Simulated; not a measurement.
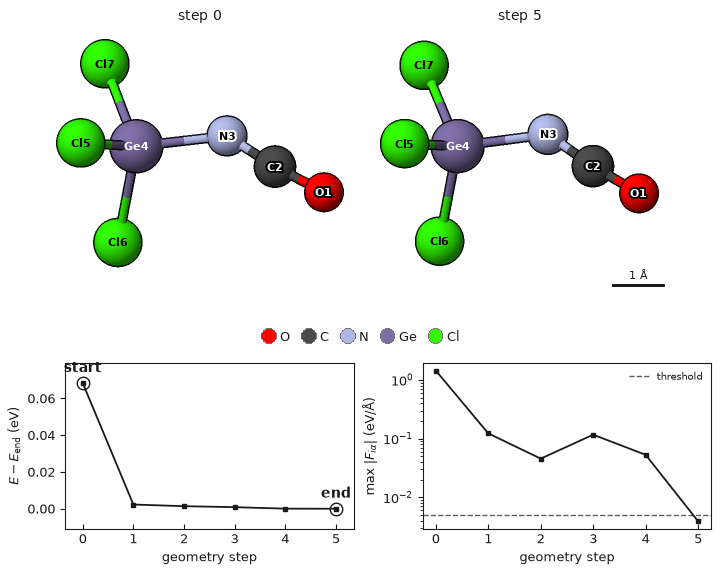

First and last geometry of a relaxation of GeCNOCl3, with the history of the run. Style: ball-and-stick. Shown at a tilt.

The start comes from PBE-D4/def2-SVP.

All numbers below come from an electronic-structure code, RKS PBE0-D4/def2-TZVP.

Input file:
```yaml
crystal:
  periodic: [false, false, false]
  atoms:
    - {symbol: O, position_ang: [0.415141, 2.702120, 1.341799]}
    - {symbol: C, position_ang: [0.155023, 1.806747, 0.624190]}
    - {symbol: N, position_ang: [-0.150093, 0.943336, -0.187046]}
    - {symbol: Ge, position_ang: [-0.100049, -0.858579, -0.389388]}
    - {symbol: Cl, position_ang: [-1.487834, -1.780521, 0.966883]}
    - {symbol: Cl, position_ang: [1.883188, -1.587107, 0.006924]}
    - {symbol: Cl, position_ang: [-0.654177, -1.294098, -2.408862]}
basis:
  gaussian: {orbitals: def2-TZVP}
hamiltonian: {xc: pbe0, dispersion: d4}
relax: {f_tol: 0.005, max_steps: 150}
```

Launched with:
```bash
dft run in.yaml --threads 4 --pin off --events-out ev --progress --plain --max-ram 11315MiB
```

Question: Did the run converge, and what did it change?

Answer: It converged. The largest move after the best rigid fit is that of O1, 0.10 Å. By element the largest moves are O 0.10 Å, Cl 0.08 Å, N 0.06 Å, C 0.04 Å, Ge 0.03 Å. Some distances before and after: Ge4–Cl5 2.148 → 2.118 Å, Ge4–Cl7 2.139 → 2.109 Å, O1–C2 1.177 → 1.158 Å, C2–N3 1.223 → 1.207 Å. Among the angles between lasting bonds that change: C2–N3–Ge4 140.2° → 136.0°. The energy falls by 0.068 eV in 5 geometry steps. The largest force component goes from 1.4 to 0.0039 eV/Å. The run took 52 s on 4 threads of Arm Neoverse V2, with other jobs on the host.

| step | E − E(0), eV | largest force component, eV/Å |
| --- | --- | --- |
| 0 | 0.0000 | 1.4398 |
| 1 | -0.0661 | 0.1229 |
| 2 | -0.0670 | 0.0456 |
| 3 | -0.0675 | 0.1166 |
| 4 | -0.0683 | 0.0530 |
| 5 | -0.0684 | 0.0039 |
